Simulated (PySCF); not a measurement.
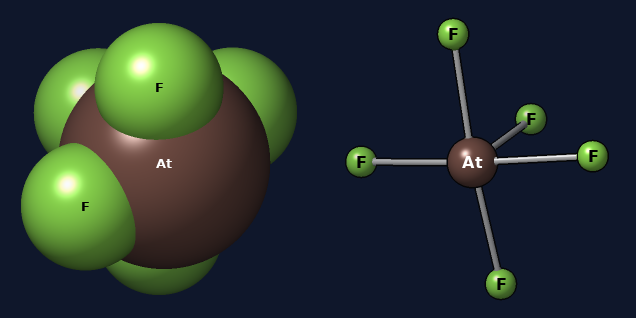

The same structure drawn twice, from different directions.

The geometry was computed by an optimisation with B3LYP/def2-SVP with core potentials.

What does the picture show?

Formula AtF5. The point group is C4v. Coordination: 1 At square pyramidal.

The parts below concern this one geometry. Atoms keep their numbers from picture to picture.

**Shape**

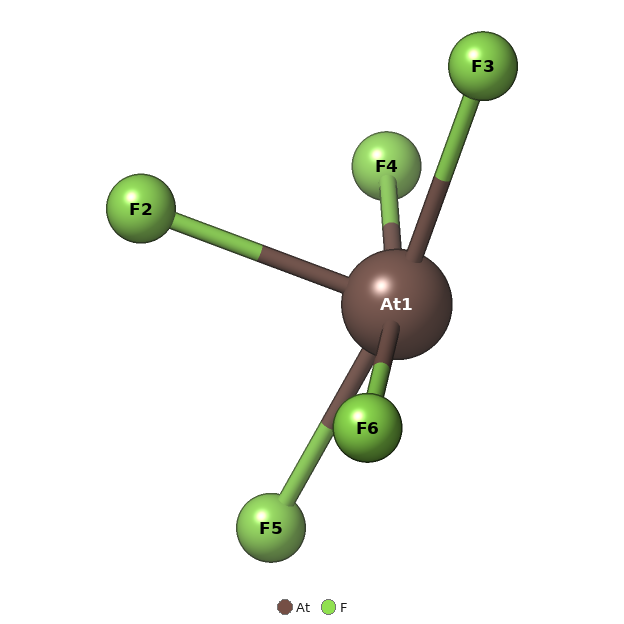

Numbered structure.

Which atoms are bonded, and how long are the bonds?

```tsv
bond	length (Å)
At1–F2	1.982
At1–F3	2.035
At1–F4	2.035
At1–F5	2.035
At1–F6	2.035
```

**Charges**

The questions are on atomic polar tensor charges. Properties computed with RKS-based B3LYP, At def2-SVP with ECP60, F def2-SVP; scalar-relativistic core potentials; density fitting (PySCF 2.14.0).

List the atomic polar tensor charges.

```
atom  value (e)
 At1       2.78
  F2      −0.44
  F3      −0.58
  F4      −0.58
  F5      −0.58
  F6      −0.58
```

**Vibrations**

Harmonic vibrations computed with RKS-based B3LYP, At def2-SVP with ECP60, F def2-SVP; scalar-relativistic core potentials; density fitting (PySCF 2.14.0) at a stationary point of the same level.

> List the wavenumbers.

12 modes: 120, 149, 149, 181, 219, 246, 246, 580, 594, 609, 609, 630 cm⁻¹.

**Thermal motion**

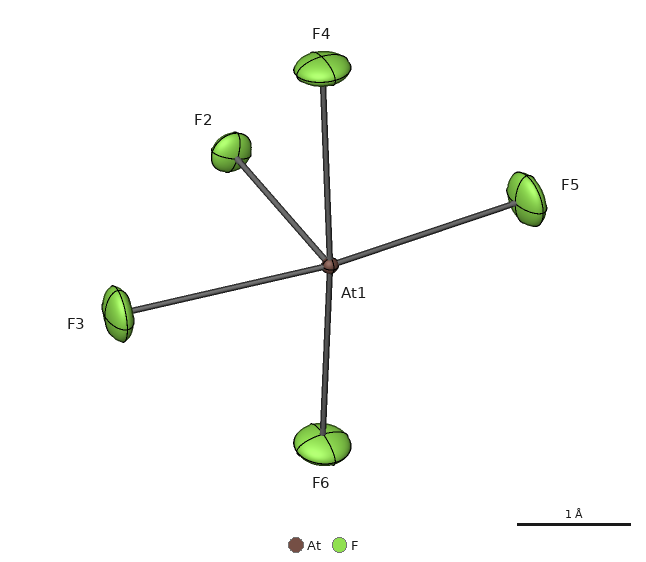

Displacement ellipsoids at the 50 % level, enlarged 2 times, from the internal vibrations of the free molecule (harmonic, no overall translation or rotation; no half-axis is drawn under 0.075 Å). Vibrations computed with RKS-based B3LYP, At def2-SVP with ECP60, F def2-SVP; scalar-relativistic core potentials; density fitting (PySCF 2.14.0). Temperature: 200 K.

> Which atom has the largest mean-square displacement?

F3, F4, F5, F6, with U_eq = 0.0051 Å².

Give the displacement parameters, one line for each set of equivalent atoms.

```csv
atom,U_eq (Å²),rms amplitudes (Å)
At1,0.00014,"0.011, 0.011, 0.014"
F2,0.0032,"0.039, 0.063, 0.063"
"F3, F4, F5, F6",0.0051,"0.040, 0.082, 0.084"
```

The PySCF run behind this (6 atoms in its input) needed 66 s of wall time on 4 threads (processor not recorded).
